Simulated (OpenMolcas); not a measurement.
# A workflow on NH+ (SMILES [NH+])

We compute a series of 9 runs (ROHF/6-311G, CASSCF(5,5)/6-311G, CASPT2(5,5)/6-311G, CASPT2[IPEA 0](5,5)/6-311G, SC-NEVPT2(5,5)/6-311G, PC-NEVPT2(5,5)/6-311G, MC-PDFT[tPBE](5,5)/6-311G, MRCI(5,5)/6-311G, and more) of NH+. 

The results are computed with OpenMolcas 26.06.

## Step 1: The system as given

The species is NH+ (2 atoms), meant as a doublet with charge +1. As SMILES, `[NH+]`. The N1–H2 distance was set to 1.912 Å, away from the relaxed value.

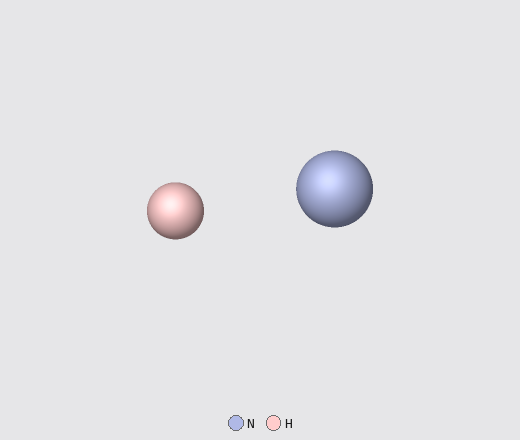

The structure, seen from a chosen angle (nitrogen light blue, hydrogen pink).

## Step 2: A single-point energy at ROHF/6-311G (run 1)

Contents of geom.xyz:

```xyz
2

N      0.000000     0.000000    -0.819450
H      0.000000     0.000000     1.092650
```

Contents of step1.inp:

```
>>> EXPORT MOLCAS_PRINT=2

&GATEWAY
 BASLIB = $CurrDir
 COORD = geom.xyz
 BASIS = 6-311G
 GROUP = NoSym

&SEWARD

&SCF
 UHF
 CHARGE = 1
 SPIN = 2
 PRORBITALS = 1 1

&RASSCF
 FILEORB = $Project.UnaOrb
 SPIN = 2
 NACTEL = 1 0 0
 INACTIVE = 3
 RAS2 = 1
 OUTORBITALS = Canonical
 ORBLISTING = Nothing
```

The basis set 6-311G is read from a file made from the Basis Set Exchange's data (not shown).

Started as:

```sh
$ export MOLCAS_MEM=1860
$ pymolcas step1.inp > step1.log
```

What it wrote:

```text
--- Start Module: gateway ---
[...]
--- Stop Module: gateway /rc=_RC_ALL_IS_WELL_ ---
[...]
      Basis functions           16
[...]
--- Start Module: scf ---
[...]
       Convergence after  20 Iterations
[...]
::    Total SCF energy                                -54.3994685155
[...]
      Total spin, S                                     0.7944103499
[...]
--- Stop Module: scf /rc=_RC_ALL_IS_WELL_ ---
[...]
--- Start Module: rasscf ---
[...]
      Number of active orbitals                  1
[...]
      Spin quantum number                      0.5
[...]
      Active orbitals                            1
[...]
      Number of CSFs                             1
[...]
      Number of root(s) required                 1
[...]
      Convergence after 10 iterations
[...]
      printout of CI-coefficients larger than  0.05 for root  1
      energy=     -54.363933
      conf/sym  1     Coeff  Weight
             1  u   1.00000 1.00000
      Natural orbitals and occupation numbers for root  1
      sym 1:   1.000000
      ************************************************************************************************************************
      *                                                    Final results                                                     *
[...]
::    RASSCF root number  1 Total energy:    -54.36393275
[...]
      Total electronic charge=    7.000000
      Total            charge=    1.000000
[...]
      Dipole Moment (debye):
      Origin of the operator (angstrom)=    0.0000    0.0000   -0.6911
                   X=  1.3346E-13               Y=  5.9792E-13               Z=  4.9322E+00           Total=  4.9322E+00
      Center of Charge (angstrom)
[...]
--- Stop Module: rasscf /rc=_RC_ALL_IS_WELL_ ---
[...]
```

Wall time 3.6 s (1 thread of Intel Xeon Platinum 8259CL at 2.50GHz (Skylake/Cascade Lake), shared host); peak memory 0.37 GiB.

## Step 3: The energy at CASSCF(5,5)/6-311G (run 2)

geom.xyz is that of step 2.

Contents of step2.inp:

```
* HN CASSCF

&gateway
 baslib=$CurrDir
 coord=geom.xyz
 basis=6-311G
 group=NoSym

&seward

&rasscf
 fileorb=$CurrDir/step1.RasOrb
 spin=2
 nactel=5 0 0
 inactive=1
 ras2=5
 orblisting=Nothing
 orbappear=Compact
```

The basis set 6-311G is read from a file made from the Basis Set Exchange's data (not shown).

Started as:

```sh
$ export MOLCAS_MEM=1860
$ pymolcas step2.inp > step2.log
```

What it wrote:

```text
--- Start Module: gateway ---
[...]
--- Stop Module: gateway /rc=_RC_ALL_IS_WELL_ ---
--- Start Module: seward ---
[...]
      Basis functions           16
--- Stop Module: seward /rc=_RC_ALL_IS_WELL_ ---
[...]
--- Start Module: rasscf ---
[...]
      Number of active orbitals                  5
[...]
      Spin quantum number                      0.5
[...]
      Active orbitals                            5
[...]
      Number of CSFs                            75
[...]
      Number of root(s) required                 1
[...]
      Convergence after  8 iterations
[...]
      printout of CI-coefficients larger than  0.05 for root  1
      energy=     -54.445044
      conf/sym  11111     Coeff  Weight
             1  22u00  -0.92103 0.84829
             6  2udu0  -0.16518 0.02729
            16  2uud0  -0.09471 0.00897
            30  20u20  -0.30798 0.09485
            41  02u02  -0.12702 0.01613
      Natural orbitals and occupation numbers for root  1
      sym 1:   1.961209   1.766730   1.000000   0.231382   0.040679
      ************************************************************************************************************************
      *                                                    Final results                                                     *
[...]
::    RASSCF root number  1 Total energy:    -54.44504433
[...]
      Total electronic charge=    7.000000
      Total            charge=    1.000000
[...]
      Dipole Moment (debye):
      Origin of the operator (angstrom)=    0.0000    0.0000   -0.6911
                   X= -3.3850E-14               Y=  1.2076E-13               Z=  2.1985E+00           Total=  2.1985E+00
      Center of Charge (angstrom)
[...]
--- Stop Module: rasscf /rc=_RC_ALL_IS_WELL_ ---
[...]
```

Wall time 2.5 s (1 thread of Intel Xeon Platinum 8259CL at 2.50GHz (Skylake/Cascade Lake), shared host); peak memory 0.37 GiB.

Runs 3 to 8 aren't shown in full; the table further down has their settings and results.

## Step 4: A single-point energy at MRACPF(5,5)/6-311G (run 9)

geom.xyz is that of step 3.

Contents of step9.input:

```
>>> EXPORT MOLCAS_PRINT=2

&GATEWAY
 BasLib = $CurrDir
 Coord = geom.xyz
 Basis = 6-311G
 Group = NoSym

&SEWARD

&RASSCF
 FileOrb = $CurrDir/step2.RasOrb
 Spin = 2
 Nactel = 5 0 0
 Inactive = 1
 Ras2 = 5
 OrbListing = Nothing
 OrbAppear = Compact

&MOTRA
 LumOrb
 Frozen = 1

&GUGA
 Electrons = 5
 Spin = 2
 Inactive = 0
 Active = 5
 CIAll = 1

&MRCI
 ACPF
```

The basis set 6-311G is read from a file made from the Basis Set Exchange's data (not shown).

Started as:

```sh
$ export MOLCAS_MEM=1860
$ pymolcas step9.input > step9.log
```

What it wrote:

```text
--- Start Module: gateway ---
[...]
--- Stop Module: gateway /rc=_RC_ALL_IS_WELL_ ---
[...]
      Basis functions           16
[...]
      Number of active orbitals                  5
[...]
      Spin quantum number                      0.5
[...]
      Active orbitals                            5
[...]
      Number of CSFs                            75
[...]
      Number of root(s) required                 1
[...]
      Convergence after  4 iterations
[...]
      printout of CI-coefficients larger than  0.05 for root  1
      energy=     -54.445044
      conf/sym  11111     Coeff  Weight
             1  22u00  -0.92103 0.84829
             6  2udu0  -0.16518 0.02729
            16  2uud0  -0.09471 0.00897
            30  20u20  -0.30798 0.09485
            41  02u02  -0.12702 0.01613
      Natural orbitals and occupation numbers for root  1
      sym 1:   1.961209   1.766731   1.000000   0.231381   0.040679
      ************************************************************************************************************************
      *                                                    Final results                                                     *
[...]
::    RASSCF root number  1 Total energy:    -54.44504433
[...]
      Dipole Moment (debye):
      Origin of the operator (angstrom)=    0.0000    0.0000   -0.6911
                   X= -3.5810E-14               Y=  1.1688E-13               Z=  2.1986E+00           Total=  2.1986E+00
      Center of Charge (angstrom)
[...]
      *** WARNING: Default frozen orbitals is overwritten by user input.
      *** Default values:   1
[...]
--- Start Module: guga ---
[...]
--- Stop Module: guga /rc=_RC_ALL_IS_WELL_ ---
--- Start Module: mrci ---
[...]
       USE THE DEFAULT ACPF G-VALUE GFAC=  0.40000000000000002
[...]
    MR ACPF CALCULATION.
[...]
            REFERENCE CI ENERGY:   -54.44504433
[...]
        ACPF CORRELATION ENERGY:    -0.02892561
                    ACPF ENERGY:   -54.47396995
[...]
      Total electronic charge=    7.000000
      Total            charge=    1.000000
[...]
  ACPF State   1     Total energy:    -54.47396995
[...]
--- Stop Module: mrci /rc=_RC_ALL_IS_WELL_ ---
[...]
```

It took 2.6 s on 1 thread of Intel Xeon Platinum 8259CL at 2.50GHz (Skylake/Cascade Lake), shared host; peak memory 0.37 GiB.

## Step 5: All runs side by side

```
run                       level   active rule  inactive  energy (Eh)  wall time
  1                 ROHF/6-311G             –         –   -54.363933      3.6 s
  2          CASSCF(5,5)/6-311G  full valence         1   -54.445044      2.5 s
  3          CASPT2(5,5)/6-311G  full valence         1   -54.468847      2.5 s
  4  CASPT2[IPEA 0](5,5)/6-311G  full valence         1   -54.470111      2.4 s
  5       SC-NEVPT2(5,5)/6-311G  full valence         1   -54.466331      2.4 s
  6       PC-NEVPT2(5,5)/6-311G  full valence         1   -54.467046      2.5 s
  7   MC-PDFT[tPBE](5,5)/6-311G  full valence         1   -54.563416      2.9 s
  8            MRCI(5,5)/6-311G  full valence         1   -54.473750      3.6 s
  9          MRACPF(5,5)/6-311G  full valence         1   -54.473970      2.6 s
```

## Step 6: Summary of results

| quantity | value |
| --- | --- |
| run 9, MRACPF(5,5)/6-311G: total energy | -54.47397 Eh |

What this shows: Below the ROHF energy at the same shape and in the same basis (6-311G): CASSCF(5,5) -81.1 mEh; CASPT2(5,5) -104.9 mEh; CASPT2[IPEA 0](5,5) -106.2 mEh; SC-NEVPT2(5,5) -102.4 mEh; PC-NEVPT2(5,5) -103.1 mEh; MRCI(5,5) -109.8 mEh. Active-space methods hold only the correlation inside their space unless a perturbation or CI step follows. All runs together took 25 s, the longest 3.6 s.
